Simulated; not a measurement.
# How the atoms of PtTeSe vibrate

A single layer of PtTeSe with a hexagonal cell, 2.7 Å from its lowest to its highest nuclei; a = 3.841 Å in the plane. Drawn are three of the zone-centre modes. The arrows give direction and relative size of each atom's displacement. Modes computed with PBEsol by linear response.

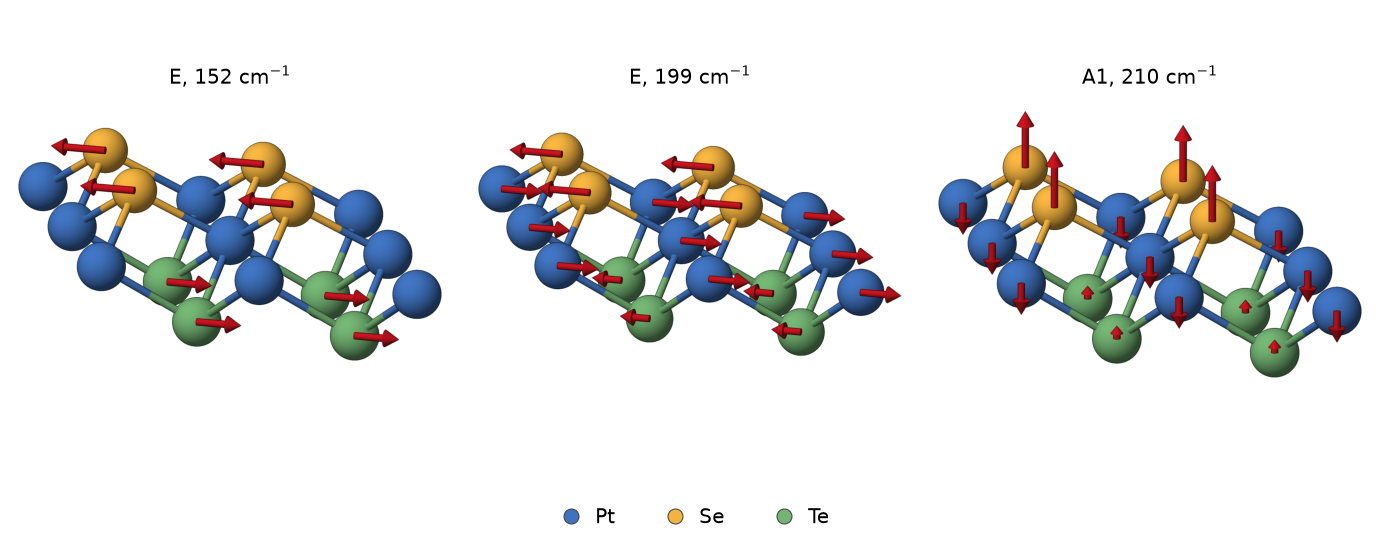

- The E mode at 152 cm⁻¹ is twofold, so the motion can also point elsewhere; in it Te has 51 % of the kinetic energy. It is active in infrared absorption and Raman scattering.
- The E mode at 199 cm⁻¹ is twofold, so the motion can also point elsewhere; in it Pt has 49 % of the kinetic energy.
- The A1 mode at 210 cm⁻¹: Se has 54 % of the kinetic energy. It is seen in Raman scattering.

Cost of the run (DFPT phonons and Raman tensors, PBEsol, TePtSe, 3 atoms, k-mesh 9×9×1, cutoff 420 eV): 12 min of wall time on 8 threads of Arm Neoverse V2, shared host.
